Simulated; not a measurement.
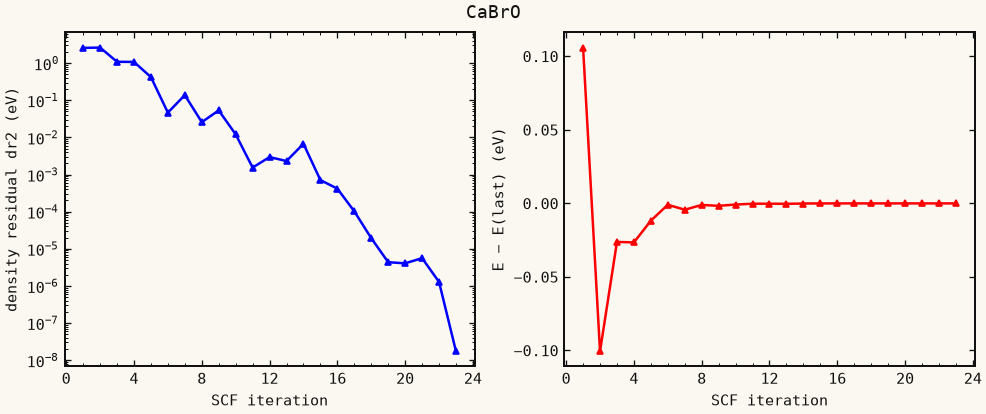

The plot shows the SCF iterations of a calculation: density residual dr2, Harris–Foulkes energy less its last value. The starting density is a sum of atomic densities corrected by a trained network.

CaBrO (6 atoms in the cell), run with an electronic-structure code.

```
crystal:
  lattice:
    - [4.033375, 0.0, 0.0]
    - [0.0, 3.713857, 0.0]
    - [0.0, 0.0, 9.08388]
  atoms:
    - { symbol: Ca, position: [0.25, 0.75, 0.1108] }
    - { symbol: Ca, position: [0.75, 0.25, 0.8892] }
    - { symbol: O, position: [0.25, 0.25, 0.945] }
    - { symbol: O, position: [0.75, 0.75, 0.055] }
    - { symbol: Br, position: [0.25, 0.25, 0.328] }
    - { symbol: Br, position: [0.75, 0.75, 0.672] }
  symmetry: { tolerance: 0.0003 }
kpoints:
  mp_grid: { grid: [5, 5, 2], shift: [0, 0, 0] }
magnetization:
  spin_polarized: false
scf:
  occupations: { method: fermi_dirac, width: 0.001 }
  mixing: { preconditioner: ldos }
hamiltonian:
  pseudopotentials: { kind: paw }
  xc: r2scan
basis:
  ecutwfc: 500
output:
  forces: true
  stress: true
  eigenvalues: true
```

Command:
```bash
dft run input.yaml --threads 1 --pin off --max-ram 2560MiB --backend cpu --events-out ev --progress --plain --runs-dir out
```

Was self-consistency reached?

Converged, in 23 iterations. The residual falls unevenly and jumps up by a factor of two or more 3 times on the way down.

What is the residual at the start and at the end?

It starts near 3 and ends near 2 × 10⁻⁸ eV.

Timing: the run behind this (6 atoms in its input) took 16 s (wall time) on one thread of Intel Xeon Platinum 8488C (Sapphire Rapids), with a peak memory of 0.73 GiB. The host was shared with other jobs. The program was a development build.
